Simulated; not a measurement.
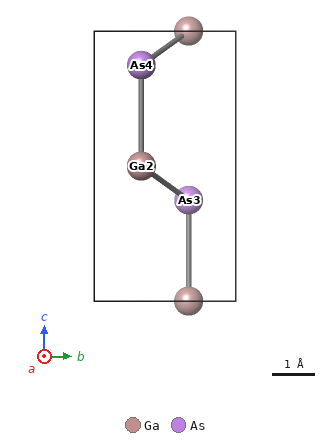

The structure as given in the input (ball-and-stick view of the cell of the calculation, along the a axis; atoms are numbered from 1 in the order of the input).

## Wannier-function calculation, with input and output: GaAs (part 1 of 2)

GaAs (P6₃mc, 4 atoms in the cell), computed with maximally localised Wannier functions of PBE bands, plane waves, PAW, no spin polarisation.

The structure was built on a prototype by a generator. The geometry comes from this level: r2SCAN. It belongs to a series of runs on one base structure; here: cation s and anion p, disentangled. Figures and captions count atoms from 1; the log counts them from 0 in places.

The input:
```yaml
crystal:
  lattice:
    - [3.9943924372, 0.0, 0.0]
    - [-1.9971962186, 3.4592453233, 0.0]
    - [0.0, 0.0, 6.5845663397]
  atoms:
    - { symbol: Ga, position: [0.3333333333, 0.6666666667, 0.0005888395] }
    - { symbol: Ga, position: [0.6666666667, 0.3333333333, 0.5005888395] }
    - { symbol: As, position: [0.3333333333, 0.6666666667, 0.3744111605] }
    - { symbol: As, position: [0.6666666667, 0.3333333333, 0.8744111605] }
kpoints:
  mp_grid: { grid: [6, 6, 4] }
  band_path:
    path:
      - [[0.0, 0.0, 0.0], [0.5, 6.998534148556e-17, -2.414399421058e-18], [0.3333333333333, 0.3333333333333, -1.523133327331e-18], [0.0, 0.0, 0.0], [-1.83368296336e-35, 1.329475998077e-35, 0.5], [0.5, 7.023137880615e-17, 0.5], [0.3333333333333, 0.3333333333333, 0.5], [-1.83368296336e-35, 1.329475998077e-35, 0.5]]
      - [[0.5, 7.023137880615e-17, 0.5], [0.5, 6.998534148556e-17, -2.414399421058e-18]]
      - [[0.3333333333333, 0.3333333333333, 0.5], [0.3333333333333, 0.3333333333333, -1.523133327331e-18]]
    npoints: 10
hamiltonian:
  xc: pbe
scf:
  occupations: { method: fixed }
  n_extra_bands: 8
output:
  forces: false
  stress: false
  eigenvalues: true
  wannier:
    kmesh: [6, 6, 4]
    projections: [{ species: Ga, l: s, shell: 4 }, { species: As, l: p, shell: 4 }]
    minimise: true
    write_hr: true
    conv_tol: 1.0e-08
    max_iter: 3000
    disentanglement: { window: [-1.81, 20.66], frozen_window: [1.19, 9.46] }
  write_density: true
  write_potential: true
  elf: true
  volumetric_format: npy
```

File wannier.win:
```
! dft wannier90 interface
! projections by site (counted from 0) and shell: 0 4S, 1 4S, 2 4P, 3 4P
! states of the run's bands (counted from 1): 1-44
num_bands = 44
num_wann  = 8
num_iter  = 2000
conv_tol = 1e-8
conv_window = 5
dis_win_min = -1.81
dis_win_max = 20.66
dis_froz_min = 1.19
dis_froz_max = 9.46
dis_num_iter = 10000
guiding_centres = true
write_hr = true

begin unit_cell_cart
Ang
        3.994392437200209                      0.0                      0.0
      -1.9971962186001044        3.459245323299819                      0.0
                      0.0                      0.0             6.5845663397
end unit_cell_cart

begin atoms_frac
Ga        0.3333333333333333       0.6666666666666666             0.0005888395
Ga        0.6666666666666666       0.3333333333333333             0.5005888395
As        0.3333333333333333       0.6666666666666666             0.3744111605
As        0.6666666666666666       0.3333333333333333             0.8744111605
end atoms_frac

mp_grid = 6 6 4
```

Launch command:
```bash
dft run input.yaml --threads 4 --pin off --max-ram 3686MiB --backend cpu --events-out ev --progress --plain --runs-dir out
```

What the program printed:
```
scf.n_extra_bands = 8 over 28 filled bands (N_el = 56.0): the run solves 36 bands
Engine: dft, x86_64-unknown-linux-gnu
Pseudopotentials: kind: paw
Pseudopotential: Ga, paw, valence charge 13, recommended cutoff 420 eV (normal), Ga.paw
Pseudopotential: As, paw, valence charge 15, recommended cutoff 420 eV (normal), As.paw
Functional definition: PBE
  parameter kappa = 0.804
  parameter beta = 0.06672455060314922
  exchange = pbe_x(kappa = kappa, mu = beta*pi^2/3)
  correlation = pbe_c(beta = beta)
Crystal: 4 atoms, lattice volume = 90.983 Å³
Basis set: ecut = 420 eV, 1763 PW (Γ)
Bands: 36, of which v1, the nominal top of the filled ones, is band 28 counted from 1 (27 counted from 0)
Symmetry: 12 space group operations
Space group: P63mc (ITA 186), of the structure as read, at distance tolerance 4.5e-5 Å
k-points: 21 of 144 (time reversal used)
Non-local potential: Ga, projectors of the file, l = 0: 2, l = 1: 2, l = 2: 3, l = 3: 1
Non-local potential: As, projectors of the file, l = 0: 2, l = 1: 2, l = 2: 3, l = 3: 1
PAW form: soft (Blöchl's): semilocal exchange-correlation on the pseudo side does not see the compensation charge
PAW one-centre angular grid: Ga, 590 points (default); XC on 64 Gauss nodes
PAW one-centre angular grid: As, 590 points (default); XC on 64 Gauss nodes
Initial density: superposition of atomic densities (neutral atoms: chi_scale 0, normalization atom), corrected by the library's trained network
Initial wavefunctions: pseudopotential atomic-orbital guess
Functional: x = pbe(κ = 0.804, μ = 0.2195149727645171), c = pbe(β = 0.06672455060314922)
SCF iter   1: F=—  HF=-17279.619980 eV  |F-HF|=—  |Δ(HF+E_count)|=         —  Δρ=1.48e-3  dr2=2.95e-3  ethr=1.77e-3  ⟨swp⟩=4.6  Hψ=2497  notcnv=0  defer=104
preconditioner: auto → Resta (q_TF=auto, 2.516 Å⁻¹)  ε∞=3.3  [insulator: Δε(μ)=0.458 eV  Ē_g=15.470 eV  n_scr=22 (ndim 8)  ℏωp=23.4 eV  f_vac=0.084  ε∞_Penn≈3.3]
SCF iter   2: F=—  HF=-17279.617792 eV  |F-HF|=—  |Δ(HF+E_count)|=   2.19e-3  Δρ=7.94e-4  dr2=6.47e-4  ethr=5.27e-6  ⟨swp⟩=2.0  Hψ=1346  notcnv=0  defer=124
SCF iter   3: F=—  HF=-17279.617683 eV  |F-HF|=—  |Δ(HF+E_count)|=   1.09e-4  Δρ=3.48e-4  dr2=1.61e-4  ethr=1.16e-6  ⟨swp⟩=2.0  Hψ=1125  notcnv=0  defer=124
SCF iter   4: F=—  HF=-17279.617722 eV  |F-HF|=—  |Δ(HF+E_count)|=   3.86e-5  Δρ=1.45e-4  dr2=1.92e-5  ethr=2.87e-7  ⟨swp⟩=2.0  Hψ=885  notcnv=0  defer=111
SCF iter   5: F=—  HF=-17279.617735 eV  |F-HF|=—  |Δ(HF+E_count)|=   1.34e-5  Δρ=4.62e-5  dr2=1.89e-6  ethr=3.43e-8  ⟨swp⟩=2.0  Hψ=1290  notcnv=0  defer=51
SCF iter   6: F=—  HF=-17279.617736 eV  |F-HF|=—  |Δ(HF+E_count)|=   6.09e-7  Δρ=8.01e-6  dr2=7.07e-8  ethr=1.79e-10  ⟨swp⟩=7.2  Hψ=3226  notcnv=0
SCF iter   7: F=-17279.617736 eV  HF=-17279.617736 eV  |F-HF|=1.00e-8  |Δ(HF+E_count)|=  4.11e-10  Δρ=3.68e-6  dr2=9.07e-9  ethr=1.26e-10  ⟨swp⟩=3.0  Hψ=2026  notcnv=0
SCF 1 converged in 7 iterations: F = -17279.617736 eV  dr2 = 9.07e-9
  greatest PAW one-centre occupation: 0.999 electrons in one spin orbital (limit 2), on the As atom at site 3 (counted from 0), in its partial waves of l = 2
```

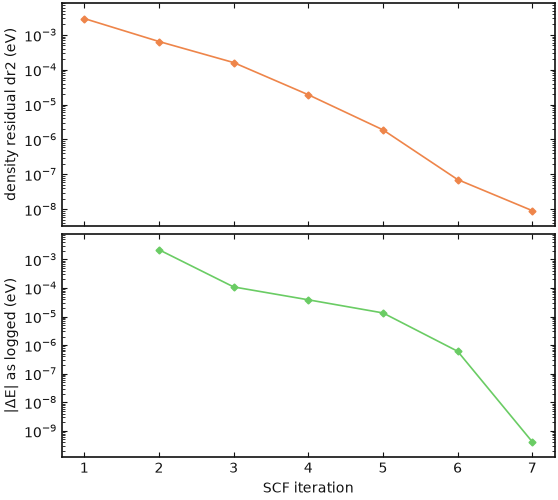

Convergence of the self-consistent field: density residual dr2 and size of the energy change against the SCF iteration. The residual falls at every step.

```
NSCF: frozen V_eff on 93 k-points
NSCF: frozen V_eff on 24 k-points
the Wannier pass solved 24 of the 144 points of its mesh, and has the states at the others by symmetry: states obtained by the crystal's operations at points that were solved too leave a residual of 1.98e-13 eV (read by the count's bands and the next), within 6.67e-6 eV
NSCF: frozen V_eff on 24 k-points
the Wannier pass solved 24 of the 144 points of its mesh, and has the states at the others by symmetry: states obtained by the crystal's operations at points that were solved too leave a residual of 3.47e-13 eV (read by the count's bands and the next), within 6.67e-6 eV
NSCF: frozen V_eff on 24 k-points
the Wannier pass solved 24 of the 144 points of its mesh, and has the states at the others by symmetry: states obtained by the crystal's operations at points that were solved too leave a residual of 4.23e-13 eV (read by the count's bands and the next), within 6.67e-6 eV
SCF converged after 7 iterations
Free energy (F): -17279.617736 eV
Harris-Foulkes:  -17279.617736 eV  (|F-HF|=1.00e-8)
Internal energy: -17279.617736 eV  (E = F + TS)
E sigma→0 (E₀):  -17279.617736 eV
Fermi energy:    8.192550 eV
--- Per-component energies (eV) ---
  E_band       = -628.201529
  E_kinetic    = 438.686311
  E_local      = -7865.801360  (includes V_loc(G=0)·N_el)
  E_nonlocal   = -491.343032
  E_hartree    = 3962.360627
  E_xc         = -296.738770
  E_vxc        = -274.740674  (∫ρ·V_xc dr)
  E_paw        = -7648.912562  (= ΣΔE_a)
  E_vpaw       = -359.729139  (= ΣTr[D̂ρ^β])
  E_aug_tail   = -0.000241  (compensation charges beyond the density's cutoff)
  E_ewald      = -5377.868709
  E_smearing   = -0.000000  (= −TS)
  E_closure    = 0.000000  (closes the sum)
  Σ components = -17279.617736   (vs F -17279.617736, Δ=0.00e0)
--- Band table (eV; the first three rows and the last of 21) ---
  k-point 0: bands = ["-27.0279", "-27.0277", "-27.0234", "-27.0234", "-27.0228", "-27.0228", "-27.0144", "-27.0144", "-27.0139", "-27.0139", "-6.7663", "-6.6882", "-6.6838", "-6.6838", "-6.6710", "-6.6710", "-6.6166", "-6.6166", "-6.6046", "-6.6046", "-4.5934", "-2.8632", "1.4825", "6.9443", "6.9443", "8.0031", "8.1925", "8.1925", "8.6576", "8.8967", "11.6761", "11.6761", "12.0501", "13.5814", "13.5814", "15.4672"]
  k-point 1: bands = ["-27.0279", "-27.0278", "-27.0233", "-27.0233", "-27.0229", "-27.0229", "-27.0143", "-27.0143", "-27.0140", "-27.0140", "-6.7558", "-6.7008", "-6.6823", "-6.6823", "-6.6733", "-6.6733", "-6.6145", "-6.6145", "-6.6061", "-6.6061", "-4.4146", "-3.2436", "2.2176", "6.0567", "7.0898", "7.0898", "7.9567", "7.9567", "9.0917", "9.9401", "11.9105", "11.9105", "12.1752", "13.1991", "13.1991", "15.8917"]
  k-point 2: bands = ["-27.0278", "-27.0278", "-27.0231", "-27.0231", "-27.0231", "-27.0231", "-27.0141", "-27.0141", "-27.0141", "-27.0141", "-6.7293", "-6.7293", "-6.6782", "-6.6782", "-6.6782", "-6.6782", "-6.6100", "-6.6100", "-6.6100", "-6.6100", "-3.9140", "-3.9140", "3.9253", "3.9253", "7.4814", "7.4814", "7.4814", "7.4814", "9.6245", "9.6245", "12.4918", "12.4918", "12.4918", "12.4918", "13.9710", "13.9710"]
  k-point 20: bands = ["-27.0271", "-27.0271", "-27.0231", "-27.0231", "-27.0229", "-27.0229", "-27.0137", "-27.0137", "-27.0137", "-27.0137", "-6.7792", "-6.7792", "-6.6568", "-6.6568", "-6.6555", "-6.6555", "-6.6134", "-6.6134", "-6.6130", "-6.6130", "-2.2674", "-2.2674", "1.4661", "1.4661", "4.3511", "4.3511", "6.4423", "6.4423", "10.2386", "10.2386", "12.9289", "12.9289", "14.3917", "14.3917", "15.7363", "15.7363"]
Wannier search: line search 1 of at most 3000: gauge-dependent spread (as the search counts it) 2.0711485 Å², largest recent change 4.5e-1 Å² and fall left 1.6e-3 Å² against conv_tol 1.0e-8 Å², 0 stops escaped
```

File rho_z.tsv:
```
# z_ang	rho[e/angstrom^3]
# format = dft-planar-average/11
# lattice	3.994392437	0.000000000	0.000000000
# lattice	-1.997196219	3.459245323	0.000000000
# lattice	0.000000000	0.000000000	6.584566340
# sites	4
# site	31	0.000000000	2.306163549	0.003877253
# site	31	1.997196219	1.153081774	3.296160423
# site	33	0.000000000	2.306163549	2.465335125
# site	33	1.997196219	1.153081774	5.757618294
0.000000	1.405981e0
0.146324	1.147584e0
0.292647	6.856212e-1
0.438971	3.567754e-1
0.585295	2.046149e-1
0.731618	1.405694e-1
0.877942	1.106760e-1
1.024266	9.787374e-2
1.170590	9.637994e-2
1.316913	1.038627e-1
1.463237	1.201802e-1
1.609561	1.472210e-1
1.755884	1.967537e-1
1.902208	3.036684e-1
2.048532	5.230227e-1
2.194855	8.680152e-1
2.341179	1.217753e0
2.487503	1.360149e0
2.633827	1.215268e0
2.780150	9.565067e-1
2.926474	8.620738e-1
3.072798	1.069615e0
3.219121	1.366085e0
3.365445	1.327534e0
3.511769	9.153685e-1
3.658092	4.953579e-1
3.804416	2.641147e-1
3.950740	1.662218e-1
4.097064	1.228779e-1
4.243387	1.026174e-1
4.389711	9.591326e-2
4.536035	9.905019e-2
4.682358	1.108761e-1
4.828682	1.320214e-1
4.975006	1.676682e-1
5.121329	2.397323e-1
5.267653	3.962454e-1
5.413977	6.835926e-1
5.560300	1.055571e0
5.706624	1.325780e0
5.852948	1.318042e0
5.999272	1.082282e0
6.145595	8.740170e-1
6.291919	9.316598e-1
6.438243	1.234750e0
```

Run time: the run behind this (4 atoms in its input) took 13 s of wall time on 4 threads of AMD EPYC 7R13 (Zen 3). The host was shared, so the time is rough. The program was a development build.
